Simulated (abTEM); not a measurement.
# Simulated microscope pictures of AlRh along [001]

AlRh in the cubic space group Pm3̄m, a = 3.011 Å. Multislice simulation (abTEM) with 200 keV electrons focused to a probe of 25 mrad half-angle, through 24 Å of crystal along [001], with the atoms at rest. The potential is that of free atoms plus the change by bonding from a density by PBE in GPAW (a 450 eV cutoff and 8 × 8 × 8 k-points). The annular bright-field detector collects from 12 to 25 mrad. Symbols in the lower left quarter mark the atom columns.

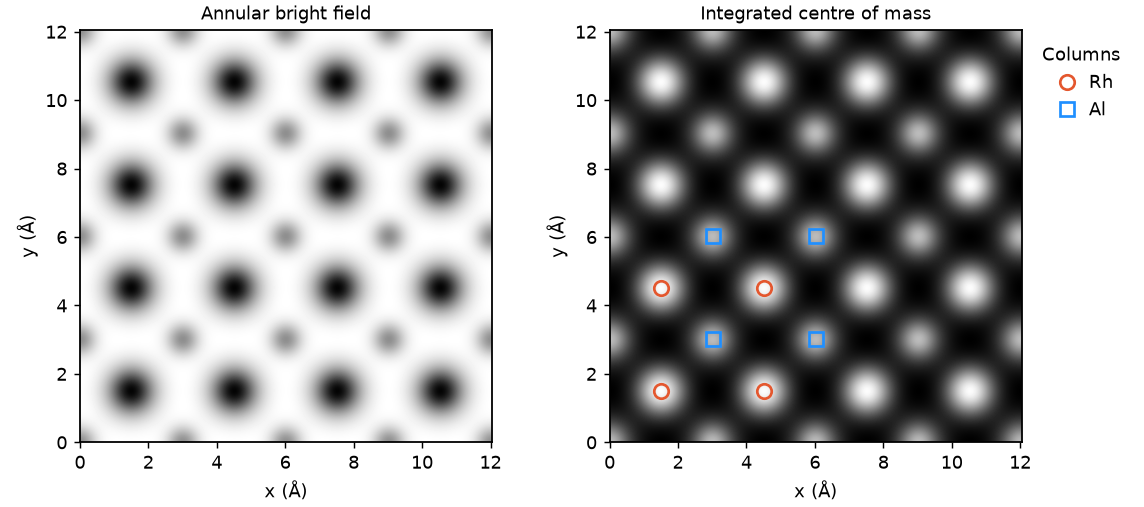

In the annular bright field atoms are dark: the Rh column lies about 38 % under the open gap and Al about 17 %. The integrated centre-of-mass signal is built from the deflection of the beam and is bright on the atoms; here the Rh column is the brightest and Al the faintest of the columns.

Whether AlRh takes this structure at room conditions isn't tested here.

The run (abTEM, STEM image, AlRh) took 11 s on 1 thread of Intel Xeon at 2.80GHz (Skylake/Cascade Lake), shared host.
